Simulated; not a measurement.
# Bridging oxygens in 81B₂O₃–19MgO (mol %) glass

An 81B₂O₃–19MgO (mol %) glass at 2.18 g/cm³. 137 atoms were melted at 3000 K with Guillot and Sator's pair potential (2007) with the boron terms of Wang and co-workers (2018) and cooled to 300 K at 20 K/ps. After that the atoms were relaxed with PBE in the fixed cell.

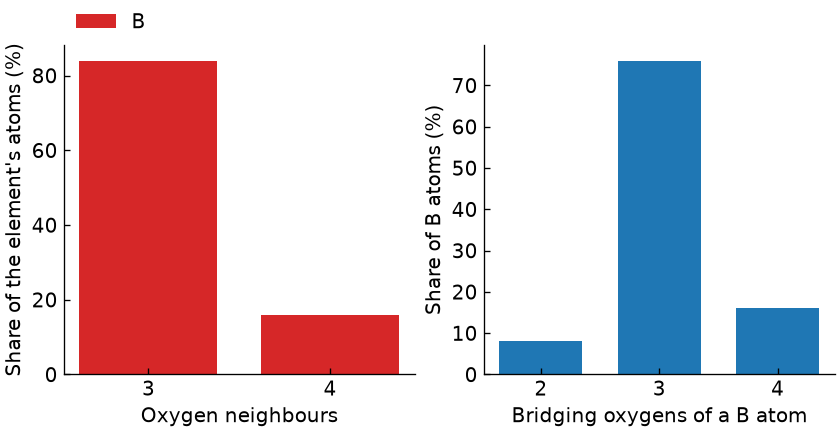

Of the 50 B atoms 42 have three oxygen neighbours and 8 have four. Bonds to Mg aren't counted here. An oxygen bridges where it is bound to two or more B atoms: 77 of the 81 oxygens do, 4 hang on one such atom. On average a B atom has 3.08 bridging oxygens. Neighbouring units (each a B atom with its oxygens) share one corner each, never an edge. Real B₂O₃ glass holds many flat rings of three boron atoms (boroxol rings); in this cell there are none.

Unless a measurement is named, the values are calculated.

Run time: 7.7 min on 4 threads of Arm Neoverse V1, shared host (relaxation of atoms, PBE, Mg6B50O81, 137 atoms, k-mesh 1×1×1, cutoff 420 eV).
